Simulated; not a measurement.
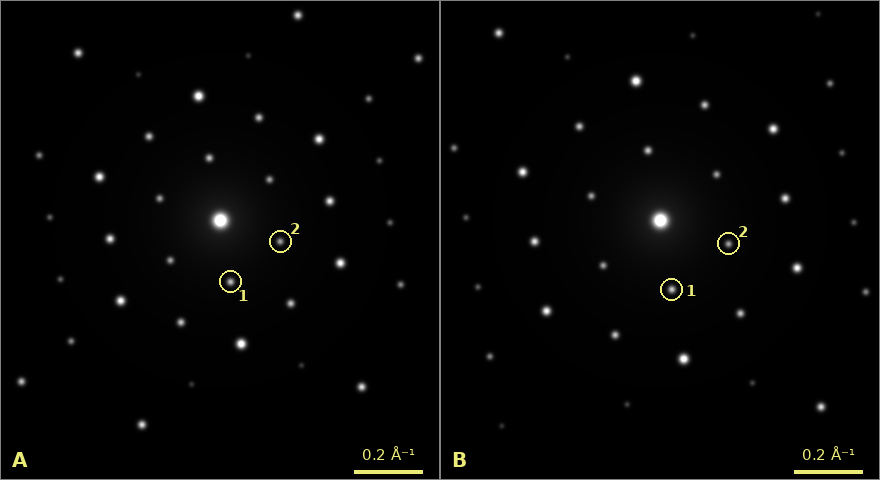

Kinematic electron diffraction patterns (200 kV, B = 0.5 Å², same scale) along [011] of the run's own cell, for the start and the end of one relaxation of LiSc12 with the program, DFT, PAW plane waves, r2scan. k mesh 5×5×5. The start is a generated model structure, and the relaxation ends in the nearest stationary point of its symmetry, not necessarily the ground state. Spot 1 is 0 -1 1 and spot 2 is 1 0 0 in both.

Start structure:

```yaml
crystal:
  lattice:
    - [0.00000, 0.00000, 5.32215]
    - [4.79906, -4.79906, 2.66107]
    - [4.79906, 4.79906, -2.66107]
  atoms:
    - { symbol: Li, position: [0.00000, 0.00000, 0.00000] }
    - { symbol: Sc, position: [0.00000, 0.36000, 0.36000] }
    - { symbol: Sc, position: [0.36000, 0.64000, 0.36000] }
    - { symbol: Sc, position: [0.00000, 0.64000, 0.64000] }
    - { symbol: Sc, position: [0.64000, 0.36000, 0.64000] }
    - { symbol: Sc, position: [0.50000, 0.78000, 0.78000] }
    - { symbol: Sc, position: [0.28000, 0.22000, 0.78000] }
    - { symbol: Sc, position: [0.50000, 0.22000, 0.22000] }
    - { symbol: Sc, position: [0.72000, 0.78000, 0.22000] }
    - { symbol: Sc, position: [0.50000, 0.00000, 0.50000] }
    - { symbol: Sc, position: [0.50000, 0.50000, 0.00000] }
    - { symbol: Sc, position: [0.00000, 0.00000, 0.50000] }
    - { symbol: Sc, position: [0.00000, 0.50000, 0.00000] }
```

Which pattern belongs to the start structure, and which to the relaxed one?

Answer. B is the start: its cell gives d(1) = 4.799 Å, d(2) = 4.654 Å and an angle of 61.0°. A is the relaxed structure, with d(1) = 5.383 Å (+12.2 %), d(2) = 5.288 Å (+13.6 %) and 60.6°.

What did the relaxation do to the structure and the energy?

Answer. The volume changed by +43.5 % to 27.06 Å³ an atom; with the mean shift removed, the atoms moved by up to 0.04 Å relative to the cell; the space group stayed I4/mmm (No. 139); the free energy fell by 530 meV an atom. Relaxed cell: a = 6.071 Å, b = 8.195 Å, c = 8.195 Å, α = 97.88°, β = 111.74°, γ = 68.26°.

Run time: the run behind this (13 atoms in its input) needed 12 min on 2 threads (processor not recorded). The command was `dft run input.yaml --threads 2 --pin off --max-ram 2560MiB --backend cpu --events-out ev --progress --plain --runs-dir out`. The program was a development build.
